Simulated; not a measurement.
# Layer-resolved density of states of 1T-VSeTe monolayer

The density of states of 1T-VSeTe monolayer, projected onto the atoms of each layer (PBE-D4, 18 × 18 k-points in the plane). Symbols along the top name the layers, the dashed line is the Fermi level. The brightest or darkest 1 % of values share one colour.

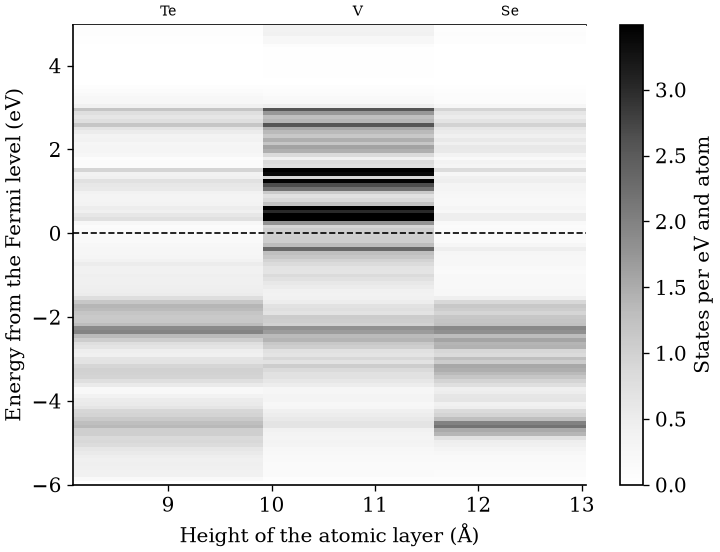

Within 1 eV of the Fermi level the V layer at 10.8 Å has the most states, 1.66 per eV and atom, and the Se layer at 12.3 Å the fewest, 0.25. Spin–orbit coupling is left out. The sheet is a model: the run doesn't tell whether it can be made.

Unless a measurement is named, the values are calculated.

The run (SCF, bands and DOS, PBE-D4, spin-polarised, VTeSe, 3 atoms, k-mesh 18×18×1, cutoff 420 eV) took 29 s on 4 threads of Intel Xeon Platinum 8488C (Sapphire Rapids), shared host.
